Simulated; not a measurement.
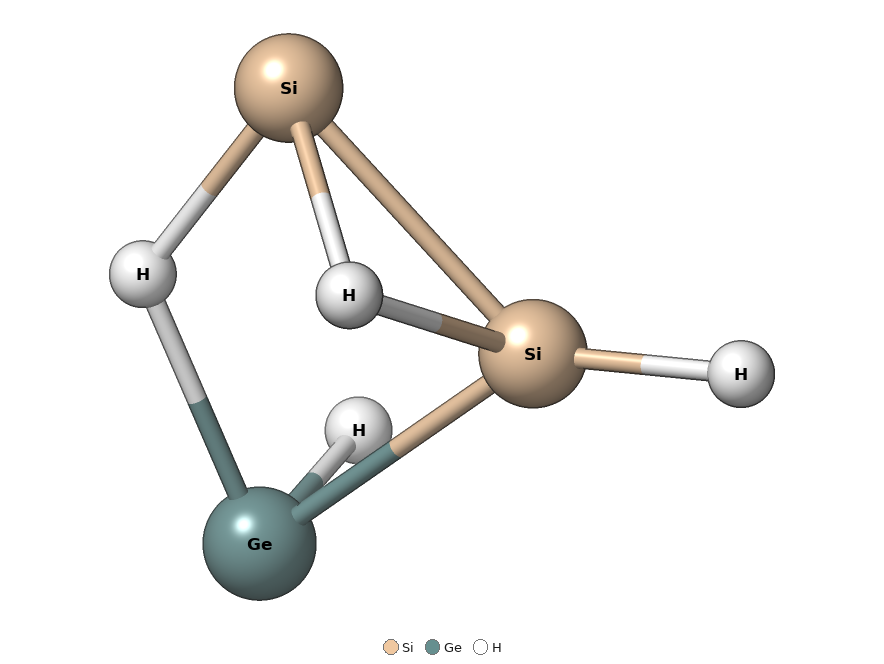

The computed structure is the end point of a PBE0-D4/def2-TZVP optimisation. No frequency run is at hand to confirm it as a minimum. Properties computed with RKS PBE0-D4/def2-TZVPP.

What does the calculation give?

The species is GeH₄Si₂.
- HOMO energy (Kohn–Sham orbital): −6.12 eV
- LUMO energy (Kohn–Sham orbital): −2.17 eV
- HOMO–LUMO gap: 3.95 eV
- dispersion correction: −17.5 kJ/mol

Timing: the PBE0-D4/def2-TZVPP run behind this (7 atoms in its input) took 3.7 s of wall time on 2 threads of Arm Neoverse V2. The host was shared, and the program was a development build.
